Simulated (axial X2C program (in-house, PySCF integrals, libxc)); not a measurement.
# A two-component session on LuLi: properties at the nuclei

Wanted for LuLi: properties at the nuclei, at the two-component level.

Program: an in-house X2C program for linear molecules on PySCF integrals. Level of theory: two-component X2C with atomic mean-field terms, Lu dyall-cv3z, Li dyall-cv3z. These are calculated values, not measurements.

### 1 The job

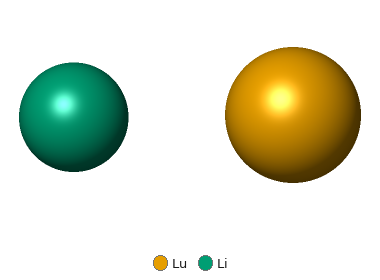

The two atoms at 2.950 Å (lutetium amber, lithium teal).

task.json

```json
{"zs": [71, 3], "q": 0, "bas": ["dyall-cv3z", "dyall-cv3z"], "r0": 2.95, "levels": ["PBE0", "HF", "r2SCAN", "PBE50", "BP86"], "nst": 3}
```

Keys: zs atomic numbers; q charge; bas basis sets; r0 starting distance in Å; levels methods (HF also brings MP2); nst determinants followed.

Run with:

```console
> python soeom.py task.json out
```

Nuclei are Gaussian, cores are contracted, and the Gaunt term is on.

### 2 Expectation values, lowest determinant

R = 3.260 Å. State: Ω = 0 (closed shell).

Output of the PBE0 run:

```text
two-component X2C + atomic mean field  PBE0
basis functions 247  fitting functions 1111  grid points 5088
iter        total energy     max residual
   1     -14568.364541235     9.53e-05
   2     -14568.364541255     1.55e-05
   3     -14568.364541263     1.29e-04
   4     -14568.364541270     1.80e-05
   5     -14568.364541271     2.51e-05
   6     -14568.364541272     2.43e-06
converged
one-electron -20053.62415214  Coulomb 5769.47060086  exact exchange -75.41575222  xc functional -231.27308624  nuclear repulsion 34.57507544  atomic mean-field constant -12.09722697
```

The highest occupied spinor is 32% Lu p, 32% Lu d, 30% Li s.

| level | qzz Lu (a.u.) | qzz Li (a.u.) | μ (D) |
| --- | --- | --- | --- |
| PBE0 | -4.52 | -0.01 | -0.28 |
| HF | -6.00 | -0.01 | 1.12 |
| r2SCAN | -4.34 | -0.01 | -0.23 |
| PBE50 | -5.24 | -0.01 | 0.41 |
| BP86 | -3.80 | -0.01 | -0.81 |

Eeff is the effective electric field on the electron dipole moment in this Ω state and Ws the scalar–pseudoscalar constant (defined with the proton number Z and per Ω); A∥ is the parallel hyperfine constant, which follows by multiplying with the nuclear g factor gI = μI/(I μN); qzz is the electric field gradient, eQq0 = 234.96 MHz × Q/barn × qzz; μ is positive if Li is the positive end. The operators were transformed with the bare-nucleus X2C matrices.

### 3 Expectation values, a higher determinant

R = 3.260 Å. State: Ω = 2 (unpaired: ω = 1/2, ω = 3/2), 0.16 eV above the lowest in the PBE0 search for states (made at or near this distance, with looser thresholds).

Output of the PBE0 run:

```text
two-component X2C + atomic mean field  PBE0
basis functions 247  fitting functions 1111  grid points 5088
iter        total energy     max residual
   1     -14568.358675703     7.08e-05
   2     -14568.358675710     7.38e-06
converged
one-electron -20055.47088146  Coulomb 5771.34566832  exact exchange -75.42291808  xc functional -231.28839296  nuclear repulsion 34.57507544  atomic mean-field constant -12.09722697
```

The highest occupied spinor is 78% Lu d, 16% Li p, 3% Lu p.

| level | Eeff magnitude (GV/cm) | Ws magnitude Lu (kHz) | A∥/gI Lu (MHz) | qzz Lu (a.u.) | A∥/gI Li (MHz) | qzz Li (a.u.) | μ (D) |
| --- | --- | --- | --- | --- | --- | --- | --- |
| PBE0 | 15.1 | 6.14 | 230 | -2.63 | 35.7 | 0.00 | 1.14 |
| HF | 35.4 | 15.3 | -105 | -2.91 | 30.8 | 0.00 | 3.05 |
| r2SCAN | 17.3 | 7.38 | 314 | -3.08 | 39.7 | 0.00 | 1.70 |
| PBE50 | 20.6 | 8.6 | 224 | -2.67 | 35 | 0.00 | 1.93 |
| BP86 | 11.4 | 4.54 | 296 | -2.49 | 35.3 | 0.00 | 0.74 |

### 4 Expectation values, a higher determinant

R = 3.260 Å. State: Ω = 1 (unpaired: 2 × ω = 1/2), 0.22 eV above the lowest in the PBE0 search for states (made at or near this distance, with looser thresholds).

Output of the PBE0 run:

```text
two-component X2C + atomic mean field  PBE0
basis functions 247  fitting functions 1111  grid points 5088
iter        total energy     max residual
   1     -14568.356410490     2.73e-05
   2     -14568.356410494     5.26e-06
converged
one-electron -20055.55553735  Coulomb 5771.44603061  exact exchange -75.42678180  xc functional -231.29797042  nuclear repulsion 34.57507544  atomic mean-field constant -12.09722697
```

The highest occupied spinor is 44% Lu d, 22% Li s, 22% Lu p.

| level | Eeff magnitude (GV/cm) | Ws magnitude Lu (kHz) | A∥/gI Lu (MHz) | qzz Lu (a.u.) | A∥/gI Li (MHz) | qzz Li (a.u.) | μ (D) |
| --- | --- | --- | --- | --- | --- | --- | --- |
| PBE0 | 19.9 | 18.1 | 556 | -3.89 | 72.4 | -0.01 | 0.06 |
| HF | 69.8 | 65.2 | 245 | -2.90 | 80.1 | 0.00 | 1.11 |
| r2SCAN | 19.3 | 17.6 | 871 | -4.26 | 82.4 | -0.01 | 0.22 |
| PBE50 | 30.8 | 28.8 | 648 | -2.89 | 75.6 | 0.00 | 0.20 |
| BP86 | 14.3 | 12.8 | 503 | -3.94 | 72.8 | -0.02 | -0.38 |

### 5 Outcome

```
                                  quantity                               value
                              lowest state                Ω = 0 (closed shell)
                       qzz Lu (a.u.), PBE0                               -4.52
                       qzz Li (a.u.), PBE0                               -0.01
                               μ (D), PBE0                               -0.28
                              higher state  Ω = 2 (unpaired: ω = 1/2, ω = 3/2)
Eeff magnitude (GV/cm), PBE0, higher state                                15.1
 Ws magnitude Lu (kHz), PBE0, higher state                                6.14
        A∥/gI Lu (MHz), PBE0, higher state                                 230
         qzz Lu (a.u.), PBE0, higher state                               -2.63
                              higher state       Ω = 1 (unpaired: 2 × ω = 1/2)
Eeff magnitude (GV/cm), PBE0, higher state                                19.9
 Ws magnitude Lu (kHz), PBE0, higher state                                18.1
        A∥/gI Lu (MHz), PBE0, higher state                                 556
         qzz Lu (a.u.), PBE0, higher state                               -3.89
```

The expectation values come from single determinants. Eeff is the effective electric field on the electron dipole moment in this Ω state and Ws the scalar–pseudoscalar constant (defined with the proton number Z and per Ω); A∥ is the parallel hyperfine constant, which follows by multiplying with the nuclear g factor gI = μI/(I μN); qzz is the electric field gradient, eQq0 = 234.96 MHz × Q/barn × qzz; μ is positive if Li is the positive end. The operators were transformed with the bare-nucleus X2C matrices.

Timing: 3 timed runs behind this (inputs of 2 atoms) needed 4.3 to 7.7 s of wall time each, on one thread of Intel Xeon 6975P-C (Granite Rapids). The hosts were shared with other jobs, which can slow a run.
